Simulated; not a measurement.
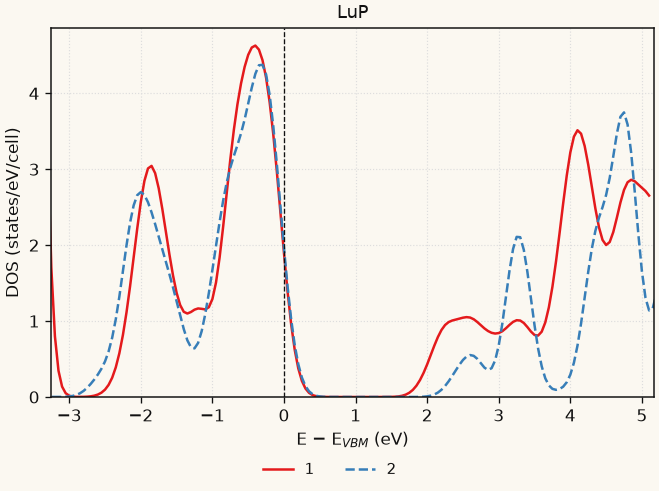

Total densities of states of LuP, space group F-43m (No. 216), 2 atoms in the cell, zincblende type, by two methods on the same cell. The curves are built from the levels of the k mesh with Gaussians 0.4 eV wide, which also blur the band edges. Each is counted from its own valence-band top.

**Which curve is which? The methods: HSE06, r2SCAN.**

1 is r2SCAN; 2 is HSE06. r2SCAN gives a gap of 1.98 eV and HSE06 gives a gap of 2.44 eV.

The meshes differ, so part of the difference in shape comes from the coarser one.

Settings. r2SCAN: DFT, r2SCAN, plane waves, PAW, no spin polarisation, 6×6×6 k mesh, 500 eV cutoff. HSE06: DFT, HSE06, plane waves, PAW, no spin polarisation, 4×4×4 k mesh, 420 eV cutoff.

Spin-orbit coupling is left out, which matters for Lu.

Wall times with 2 atoms in the input: r2SCAN single point, 3.9 s; HSE06 single point, 13 s. They ran on 4 threads of Arm Neoverse N1. Each time covers all that its run computed. The hosts were shared, so the times are rough. The program was a development build.
